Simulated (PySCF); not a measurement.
# Two runs on C7H6ClF

System: C7H6ClF, SMILES FCc1ccccc1Cl.
Method of run A: GIAO HCTH407/6-311G** NMR shielding, non-relativistic, gas phase (PySCF 2.14.0).

The geometry comes from this level: GFN2-xTB. Text and figures count atoms from 1; the logs count them from 0 in places.

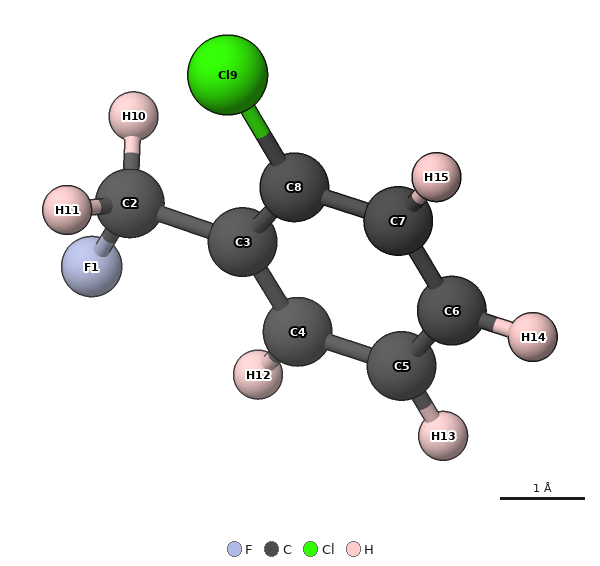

The input geometry (ball-and-stick view, seen at an oblique angle; atoms are numbered from 1 in the order of the input). Bond lengths as drawn: C–C 1.38 to 1.50 Å, C–Cl 1.73 Å, C–F 1.37 Å and C–H 1.08 to 1.10 Å.

**The input, run A**
```
{"job": {"kind": "nmr", "xc": "HCTH407", "basis": "6-311G**", "pop": false}, "charge": 0, "multiplicity": 1}
F      2.694536    -1.306242    -0.115570
C      2.183426    -0.041118    -0.005027
C      0.681142    -0.043084    -0.005007
C     -0.047229    -1.219822    -0.106729
C     -1.431163    -1.195879    -0.104814
C     -2.105073     0.008112    -0.001040
C     -1.395516     1.192648     0.101099
C     -0.012302     1.159282     0.099210
Cl     0.871619     2.644075     0.228710
H      2.574105     0.380880     0.929024
H      2.573246     0.536163    -0.852320
H      0.483435    -2.156076    -0.187650
H     -1.982147    -2.120076    -0.184959
H     -3.184085     0.031314     0.000539
H     -1.908407     2.137813     0.182623
```

The first line tells a small driver script what to run in PySCF; the rest is the geometry in Å.

Command:
```bash
OMP_NUM_THREADS=1 python <driver script> task.json out
```

Hardware: 1 CPU thread, shared host.

**Output (run A)**
```
coarse grid: 14032 points
cycle   1  E = -830.4034589973  dE =  1.212e+00  |g| = 6.875e-01  |ddm| = 3.865e+00
cycle   2  E = -830.2260054912  dE =  1.775e-01  |g| = 1.175e+00  |ddm| = 1.822e+00
cycle   3  E = -830.4846190008  dE = -2.586e-01  |g| = 2.328e-01  |ddm| = 1.339e+00
cycle   4  E = -830.4974758071  dE = -1.286e-02  |g| = 1.016e-01  |ddm| = 3.592e-01
cycle   5  E = -830.5000574290  dE = -2.582e-03  |g| = 3.831e-02  |ddm| = 1.465e-01
cycle   6  E = -830.5003780930  dE = -3.207e-04  |g| = 6.035e-03  |ddm| = 3.913e-02
cycle   7  E = -830.5003847283  dE = -6.635e-06  |g| = 2.947e-03  |ddm| = 9.113e-03
final grid: 134040 points
cycle   8  E = -830.4999510044  dE = -1.557e-04  |g| = 9.554e-03  |ddm| = 8.028e-02
cycle   9  E = -830.4999152514  dE =  3.575e-05  |g| = 1.588e-02  |ddm| = 2.201e-02
cycle  10  E = -830.4999637542  dE = -4.850e-05  |g| = 3.433e-03  |ddm| = 1.641e-02
cycle  11  E = -830.4999669539  dE = -3.200e-06  |g| = 1.022e-03  |ddm| = 4.640e-03
cycle  12  E = -830.4999672024  dE = -2.485e-07  |g| = 2.958e-04  |ddm| = 1.160e-03
cycle  13  E = -830.4999672226  dE = -2.022e-08  |g| = 6.653e-05  |ddm| = 2.755e-04
cycle  14  E = -830.4999672234  dE = -7.944e-10  |g| = 3.917e-05  |ddm| = 9.036e-05
cycle  15  E = -830.4999672238  dE = -4.165e-10  |g| = 8.351e-06  |ddm| = 4.258e-05
converged SCF energy = -830.4999672238

GIAO shielding tensors (ppm)
atom      isotropic    diamagn.    paramagn.     s11        s22        s33       span
  0 F      425.737     468.324     -42.587    403.903    424.341    448.967     45.064
  1 C      101.356     240.803    -139.447     69.442     79.132    155.494     86.052
  2 C       51.343     256.734    -205.391    -28.409     26.629    155.810    184.219
  3 C       64.703     251.212    -186.509    -32.531     47.474    179.165    211.696
  4 C       62.848     253.180    -190.332    -38.599     50.263    176.878    215.477
  5 C       61.199     252.322    -191.123    -38.860     51.889    170.569    209.429
  6 C       60.056     250.402    -190.346    -30.655     55.949    154.874    185.529
  7 C       52.810     256.517    -203.707    -28.888     69.578    117.739    146.627
  8 Cl     734.033    1147.451    -413.418    554.472    702.924    944.704    390.232
  9 H       26.168      28.078      -1.910     20.356     27.484     30.663     10.307
 10 H       26.168      28.076      -1.907     20.355     27.483     30.668     10.313
 11 H       24.325      32.083      -7.758     20.170     23.232     29.574      9.404
 12 H       24.610      30.393      -5.783     21.417     24.874     27.539      6.122
 13 H       24.660      29.758      -5.099     21.375     25.068     27.536      6.161
 14 H       24.711      30.705      -5.994     20.709     23.789     29.635      8.926
```

The input of run B differs as follows (lines with − go, lines with + come):
```diff
-"xc": "HCTH407"
-"basis": "6-311G**"
-"pop": false
+"xc": "WP04"
+"basis": "pcSseg-1"
+"pop": true
```

Predict how the results change.

The total energies belong to different models, so their difference says nothing on which is more stable or more accurate. The HOMO goes from −6.31 to −8.46 eV. The LUMO goes from −1.48 to −2.72 eV. The dipole moment goes from 1.32 to 1.57 D. Of all shieldings, the largest change is that of Cl9, by −27.7 ppm. The functional changes from HCTH407 to WP04. The SCF takes 14 iterations against 15. The basis functions go from 206 to 190.

**Output (run B)**
```
coarse grid: 14032 points
cycle   1  E = -842.6617141118  dE =  1.339e+00  |g| = 8.723e-01  |ddm| = 4.091e+00
cycle   2  E = -842.5173270870  dE =  1.444e-01  |g| = 1.262e+00  |ddm| = 1.945e+00
cycle   3  E = -842.7844955850  dE = -2.672e-01  |g| = 2.273e-01  |ddm| = 1.329e+00
cycle   4  E = -842.7960595627  dE = -1.156e-02  |g| = 8.089e-02  |ddm| = 3.260e-01
cycle   5  E = -842.7976579718  dE = -1.598e-03  |g| = 2.918e-02  |ddm| = 1.118e-01
cycle   6  E = -842.7978430166  dE = -1.850e-04  |g| = 5.091e-03  |ddm| = 2.750e-02
cycle   7  E = -842.7978480166  dE = -5.000e-06  |g| = 2.187e-03  |ddm| = 6.935e-03
final grid: 134040 points
cycle   8  E = -842.8796132057  dE = -6.447e-05  |g| = 1.064e-02  |ddm| = 6.664e-02
cycle   9  E = -842.8795845875  dE =  2.862e-05  |g| = 1.563e-02  |ddm| = 2.744e-02
cycle  10  E = -842.8796404476  dE = -5.586e-05  |g| = 1.718e-03  |ddm| = 1.688e-02
cycle  11  E = -842.8796409949  dE = -5.473e-07  |g| = 6.102e-04  |ddm| = 2.046e-03
cycle  12  E = -842.8796410865  dE = -9.160e-08  |g| = 2.141e-04  |ddm| = 8.007e-04
cycle  13  E = -842.8796410980  dE = -1.145e-08  |g| = 5.275e-05  |ddm| = 2.435e-04
cycle  14  E = -842.8796410986  dE = -6.034e-10  |g| = 1.725e-05  |ddm| = 7.700e-05
converged SCF energy = -842.8796410986

GIAO shielding tensors (ppm)
atom      isotropic    diamagn.    paramagn.     s11        s22        s33       span
  0 F      425.600     474.395     -48.795    412.218    416.997    447.586     35.368
  1 C       87.241     240.657    -153.416     53.793     65.301    142.629     88.836
  2 C       31.928     260.600    -228.672    -56.840      9.377    143.247    200.087
  3 C       44.070     250.644    -206.574    -61.630     25.156    168.685    230.315
  4 C       42.883     254.367    -211.483    -66.559     27.990    167.219    233.778
  5 C       41.753     254.602    -212.850    -66.375     29.592    162.041    228.416
  6 C       40.456     251.117    -210.661    -58.647     33.638    146.376    205.023
  7 C       31.402     255.703    -224.302    -58.359     45.214    107.350    165.709
  8 Cl     706.308    1151.198    -444.890    506.209    649.982    962.734    456.525
  9 H       26.257      27.461      -1.204     20.474     27.734     30.563     10.090
 10 H       26.257      27.459      -1.202     20.471     27.733     30.567     10.096
 11 H       24.369      32.517      -8.148     19.961     23.601     29.544      9.584
 12 H       24.702      30.709      -6.008     21.381     25.191     27.533      6.152
 13 H       24.752      29.970      -5.218     21.366     25.341     27.549      6.183
 14 H       24.711      30.968      -6.257     20.443     23.956     29.734      9.291
```

**The two runs side by side**

| quantity | run A | run B |
| --- | --- | --- |
| outcome | converged | converged |
| total energy (hartree) | −830.499967 | −842.879641 |
| HOMO (eV) | −6.31 | −8.46 |
| LUMO (eV) | −1.48 | −2.72 |
| dipole moment (D) | 1.32 | 1.57 |
| shielding of C3 (ppm) | 51.3 | 31.9 |
| shielding of C4 (ppm) | 64.7 | 44.1 |
| shielding of C5 (ppm) | 62.8 | 42.9 |
| shielding of C6 (ppm) | 61.2 | 41.8 |
| shielding of C7 (ppm) | 60.1 | 40.5 |
| shielding of C8 (ppm) | 52.8 | 31.4 |
| shielding of Cl9 (ppm) | 734.0 | 706.3 |
| SCF iterations | 15 | 14 |
| basis functions | 206 | 190 |
| wall time (shared host) | 99 s | 90 s |

Hardware for the timed runs behind this: one thread of Intel Xeon at 2.5 GHz. The machines were shared with other jobs.
